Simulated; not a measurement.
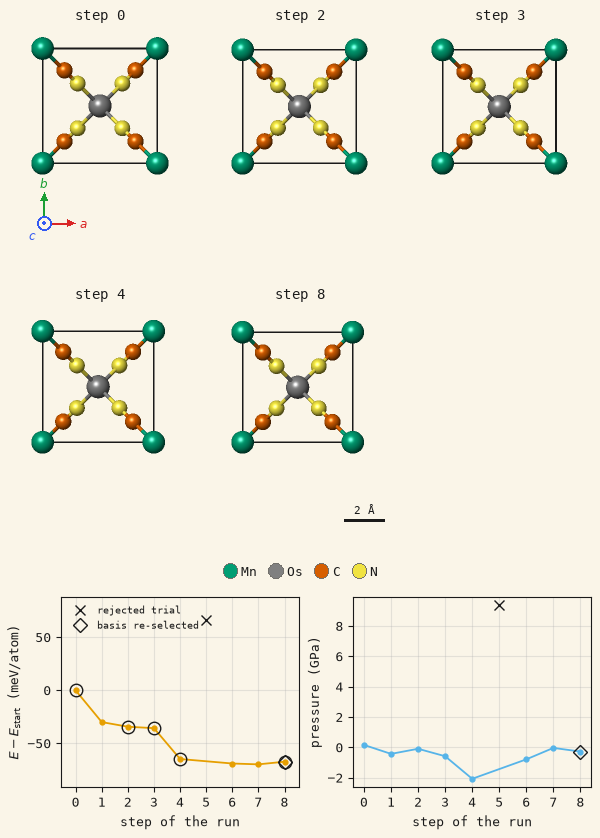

Frames of a relaxation of crystalline MnOsC₄N₄ (a generated structure, set up in P-43m) (coarse preliminary run), marked on the history of the run. Style: ball-and-stick. Shown: the cell of the calculation, along the c axis.

Theory: DFT PBE, scalar-relativistic, plane waves, PAW.

Input
```yaml
crystal:
  lattice:
    - [5.88088984, 0.0, 0.0]
    - [0.0, 5.88088984, 0.0]
    - [0.0, 0.0, 5.88088984]
  atoms:
    - { symbol: Mn, position: [0.0, 0.0, 0.0], spin: 4.0 }
    - { symbol: Os, position: [0.5, 0.5, 0.5], spin: 1.0 }
    - { symbol: C, position: [0.19026114, 0.19026114, 0.19026114] }
    - { symbol: C, position: [0.19026114, 0.80973886, 0.80973886] }
    - { symbol: C, position: [0.80973886, 0.19026114, 0.80973886] }
    - { symbol: C, position: [0.80973886, 0.80973886, 0.19026114] }
    - { symbol: "N", position: [0.30512468, 0.30512468, 0.30512468] }
    - { symbol: "N", position: [0.30512468, 0.69487532, 0.69487532] }
    - { symbol: "N", position: [0.69487532, 0.30512468, 0.69487532] }
    - { symbol: "N", position: [0.69487532, 0.69487532, 0.30512468] }
basis:
  ecutwfc: 420
kpoints:
  mp_grid: { grid: [4, 4, 4] }
hamiltonian:
  xc: pbe
scf:
  occupations: { method: gaussian, width: 0.1 }
  lower_state_search: "off"
output:
  forces: true
  stress: true
  eigenvalues: true
  populations: true
magnetization:
  spin_polarized: true
relax:
  adjacent_minimum: "off"
  f_tol: 0.04
  max_steps: 70
  cell: { stress_tol: 0.4 }
```

Run as
```bash
dft run input.yaml --threads 1 --pin off --max-ram 2560MiB --backend cpu --events-out ev --progress --plain --runs-dir out
```

### Describe the path.

Over 6 accepted moves (8 points after the start) the energy falls by 67.2 meV per atom. Largest force component: 1.8 eV/Å at the start, 0.029 eV/Å at the end. Pressure: 0.17 GPa at the start and −0.27 GPa at the end. The line search rejected the trial step at point 5 of the run, counted from 0. The SCF was repeated once at an unchanged geometry on a basis and grid sized afresh for the cell, which shifted the energy by 2.5 meV per atom at most. The largest moves relative to the cell, 0.059 Å, are those of C3, C4, C5 and C6. C3 goes along [−1 −1 −1]. By element the largest moves are C 0.059 Å, N 0.033 Å. Os and Mn stay in place. The drawn cell changes as follows: a = b = c 5.881 → 5.642 Å (−4.1 %); the volume changes by −11.7 %. Near-neighbour distances that change, for instance: Mn1–C3 1.938 → 1.801 Å, Os2–N10 1.985 → 1.871 Å, C3–N7 1.170 → 1.214 Å. The space group stays P-43m (No. 215). The program noted that the starting moments weren't kept. The run took 7.9 min on 1 thread of Intel(R) Xeon(R) Processor @ 2.50GHz (Skylake/Cascade Lake) (shared host), peak memory 0.55 GiB. Energy changes below include the shifts from bases selected anew. From step 0 to 2: N atoms move most (0.07 Å), volume −3.3 %, energy −34.2 meV per atom. From step 2 to 3: volume −0.4 %, energy −1.4 meV per atom. From step 3 to 4: C atoms move most (0.06 Å), volume −5.8 %, energy −29.1 meV per atom. From step 4 to 8: volume −2.7 %, energy −2.5 meV per atom.

```csv
step,"E − E(0), meV/atom","largest force component, eV/Å","pressure, GPa","volume, Å³/atom",note
0,0.00,1.8225,0.17,20.339,
1,-29.87,0.6041,-0.42,19.988,
2,-34.24,0.2315,-0.09,19.663,
3,-35.59,0.1070,-0.58,19.588,
4,-64.67,0.1626,-2.06,18.449,
5,66.47,3.1721,9.36,16.256,rejected
6,-68.90,0.0882,-0.78,18.111,
7,-69.70,0.0299,-0.03,17.957,
8,-67.20,0.0289,-0.27,17.957,"same geometry, new basis"
```
